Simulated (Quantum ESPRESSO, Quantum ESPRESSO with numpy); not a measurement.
# SnI2 (invented, fluorite type): |S| of electrons against n = N_ionised, fitted and tested on a withheld row

System: SnI2 (invented, fluorite type), 1 Sn and 2 I in the cell, space group Fm-3m. Cell as run: a = 5.438, b = 5.438, c = 5.438 Å, angles 60.0, 60.0, 60.0°, 3 atoms. From the study “What limits the mobility in SnI2 (invented, fluorite type)”.

Method: DFT PBEsol, scalar-relativistic, plane waves, PseudoDojo norm-conserving pseudopotentials (Quantum ESPRESSO 7.5). Settings shared by all rows: cutoff 72 Ry, fixed occupations. The relaxation-time mobilities include in-scattering, computed again from the inputs after a first pass without it. The continuum model cannot tell whether a carrier traps itself on a few atoms, as holes do in many halides and oxides. Two models stand side by side: the polaron model dresses the carrier and counts polar modes alone, while the relaxation-time model keeps the bare mass and adds acoustic and impurity scattering, so their mobilities need not agree. Hellwarth's formula also reads low where kT is well under the phonon energy, by about 3kT/2ħω. These are closed-form models on parabolic, isotropic bands, good for trends.

Parabolic valleys; elastic rates added, polar scattering with in-scattering (Rode's ladder).

Computed values, one withheld:

```
n = N_ionised (cm⁻³)  |S| of electrons (μV/K)
            1.000e15                     1135
            1.000e16                      936
            1.000e17                      738
            1.000e18                        ?
            1.000e19                      345
            1.000e20                      162
```

What |S| of electrons should the row at n = N_ionised = 1.000e18 cm⁻³ hold? Fit a suitable law to the other rows.

**Law.** For a non-degenerate semiconductor the Seebeck coefficient moves by (k/e) ln 10 = 198 μV/K for each decade of carriers, a straight line in log10 n. Only rows with |S| over 200 μV/K (a picked bound, near the onset of degeneracy) and past any maximum of |S| are used. In symbols, S = c0 + c1 log10 n, with |S| of electrons in μV/K.

**Fit.** Least squares on 4 rows: the means are 16.75 for log10 n and 788.5 for the value; the sums about the means are Sxx = 8.75 and Sxy = -1727.5. So c1 = Sxy/Sxx = -197.43 and c0 = 788.5 − c1 × 16.75 = 4095.43.

```
n = N_ionised (cm⁻³)  log10 n  computed     fit  computed − fit
            1.000e15       15      1135  1134.0             1.0
            1.000e16       16       936   936.5            -0.5
            1.000e17       17       738   739.1            -1.1
            1.000e19       19       345   344.3             0.7
```

The slope is -197 μV/K a decade, 100 % of the non-degenerate 198.

**Prediction.** At n = N_ionised = 1.000e18 cm⁻³, log10 n = 18, so the law predicts 541.7 μV/K. The computed value is 540 μV/K, 1.7 below the prediction (0.3 % of it). The row lies between fitted rows, so this is an interpolation. The miss is 1.9 times the rms residual of the fit, 0.9.

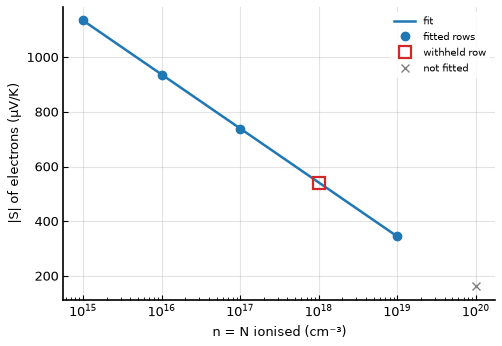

The rows, the fitted law and the withheld row.

Measured cost of this study's runs, whether or not they are used above (PBEsol, SnI2, 3 atoms, cutoff 72 Ry), on shared hosts:

| program | run | k-mesh | dense mesh | hardware | runs | wall time |
| --- | --- | --- | --- | --- | --- | --- |
| Quantum ESPRESSO's pw.x | SCF | 4×4×4 | – | 4 MPI ranks of Arm Neoverse V1 | 5 | 6.8 to 15 s each |
| Quantum ESPRESSO's pw.x | cell relaxation | 6×6×6 | – | 4 MPI ranks of Arm Neoverse V1 | 1 | 89 s |
| Quantum ESPRESSO's pw.x | SCF | 6×6×6 | – | 4 MPI ranks of Arm Neoverse V1 | 1 | 18 s |
| Quantum ESPRESSO's pw.x | states at fixed density | 14×14×14 | 14×14×14 | 4 MPI ranks of Arm Neoverse V1 | 1 | 59 s |
| Quantum ESPRESSO's pw.x | bands at fixed density | – | – | 4 MPI ranks of Arm Neoverse V1 | 10 | 3.7 to 86 s each |
| Quantum ESPRESSO's pw.x | relaxation of atoms | 4×4×4 | – | 4 MPI ranks of Arm Neoverse V1 | 2 | 62 to 64 s each |
| Quantum ESPRESSO's ph.x | phonons by linear response | 6×6×6 | – | 4 MPI ranks of Arm Neoverse V1 | 1 | 6.5 min |
| Quantum ESPRESSO's dynmat.x | zone-centre modes, IR and Raman | 6×6×6 | – | 1 thread of Arm Neoverse V1 | 2 | 0.46 s each |

Each time is that of one step. Some steps read the files of earlier runs, which need not all be listed here.

[Launcher and loader lines and one remark on files are left out of these logs.]

[Logs are printed without paths, hosts, clocks, repeated set-up lines and the standing remarks that a program may print on its own settings, such as how far it seeks lower states.]

[Hosts, paths, dates, database ids (printed as entryN), source tags and the programs' standing remarks are cut or masked in the printed files.]
